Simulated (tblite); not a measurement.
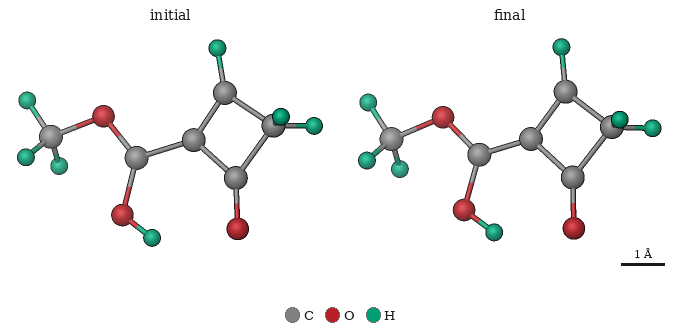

The structure of C$_{6}$H$_{7}$O$_{3}$ (multiplicity 2) before (left) and after (right) a relaxation, at one scale.

Style: ball-and-stick. Shown at a tilt.

Computed with tblite, GFN2-xTB geometry optimisation, gas phase. 

> Summarise the run.

The atom that moves furthest after the best rigid fit is an H atom (0.14 Å). Largest moves by element: H 0.14 Å, O 0.13 Å, C 0.10 Å. Near-neighbour distances that change, for instance: C–C 1.531 → 1.382 Å, C–C 1.346 → 1.402 Å, C–O 1.385 → 1.349 Å, C–H 1.088 → 1.068 Å. Among the angles between lasting bonds that change: O–C–O 124.4° → 117.5°, O–C–C 117.2° → 122.8°, C–O–C 113.3° → 117.0°. Over 34 geometry steps the energy falls by 12.1 kcal/mol. Cost: 0.21 s on 1 thread of Arm Neoverse V1, with other jobs on the host.
